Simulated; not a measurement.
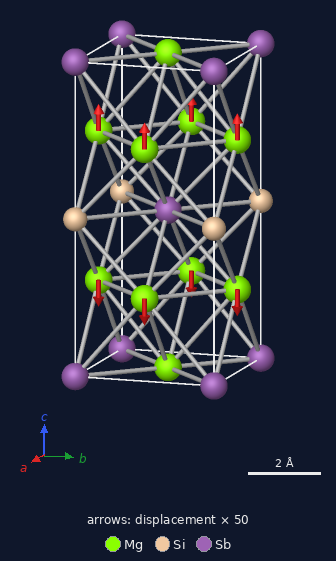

This is a relaxation of crystalline Mg5SiSb2 (a generated structure, set up in P4/mmm) (coarse preliminary run). The starting structure is drawn; red arrows show the displacements (the part carried along by the change of the cell is left out), 50 times their true length.

A ball-and-stick model of the cell of the calculation, seen slightly off an axis.

Level of theory: DFT PBE, scalar-relativistic, plane waves, PAW.

Input file:
```yaml
crystal:
  lattice:
    - [4.07591321, 0.0, 0.0]
    - [0.0, 4.07591321, 0.0]
    - [0.0, 0.0, 8.93653993]
  atoms:
    - { symbol: Mg, position: [0.0, 0.5, 0.26230901] }
    - { symbol: Mg, position: [0.5, 0.0, 0.73769099] }
    - { symbol: Mg, position: [0.5, 0.0, 0.26230901] }
    - { symbol: Mg, position: [0.0, 0.5, 0.73769099] }
    - { symbol: Mg, position: [0.5, 0.5, 0.0] }
    - { symbol: Si, position: [0.0, 0.0, 0.5] }
    - { symbol: Sb, position: [0.0, 0.0, 0.0] }
    - { symbol: Sb, position: [0.5, 0.5, 0.5] }
basis:
  ecutwfc: 420
kpoints:
  mp_grid: { grid: [4, 4, 2] }
hamiltonian:
  xc: pbe
scf:
  occupations: { method: gaussian, width: 0.1 }
  lower_state_search: "off"
output:
  forces: true
  stress: true
  eigenvalues: true
relax:
  adjacent_minimum: "off"
  f_tol: 0.04
  max_steps: 70
  cell: { stress_tol: 0.4 }
```

Run as
```bash
dft run input.yaml --threads 1 --pin off --max-ram 2560MiB --backend cpu --events-out ev --progress --plain --runs-dir out
```

Which element moves most?

Magnesium: up to 0.015 Å, against 0.000 Å for antimony.

What happened in the run?

The largest moves relative to the cell, 0.015 Å, are those of Mg1, Mg2, Mg3 and Mg4. Mg2 goes along +c. Sb and Si stay in place. Cell: a = b 4.076 → 4.412 Å (+8.3 %), c 8.937 → 9.043 Å (+1.2 %). Volume +18.6 %. Among the contacts that change: Mg1–Mg3 2.882 → 3.120 Å, Mg5–Sb7 2.882 → 3.120 Å, Si6–Sb8 2.882 → 3.120 Å, Mg1–Sb8 2.944 → 3.091 Å. The space group stays P4/mmm (No. 123). After 3 accepted moves (4 points after the start) the energy has fallen by 1.074 eV per cell of the calculation. Largest force component: 0.11 eV/Å at the start, 0.0075 eV/Å at the end. The pressure goes from 12.03 to 0.04 GPa. At 1 point the geometry stayed and the basis and grid were re-selected for the new cell (energy shift of 5.0 meV per cell of the calculation at most each time).

Limits of the set-up: the k-point mesh may be coarse for a cell with partly filled bands.

Time and hardware: the PBE cell relaxation behind this (8 atoms in its input) needed 73 s of wall time on one thread of Intel Xeon at 2.5 GHz (Skylake/Cascade Lake), with a peak memory of 0.46 GiB. The host was shared, so the time is rough. The program was a development build.
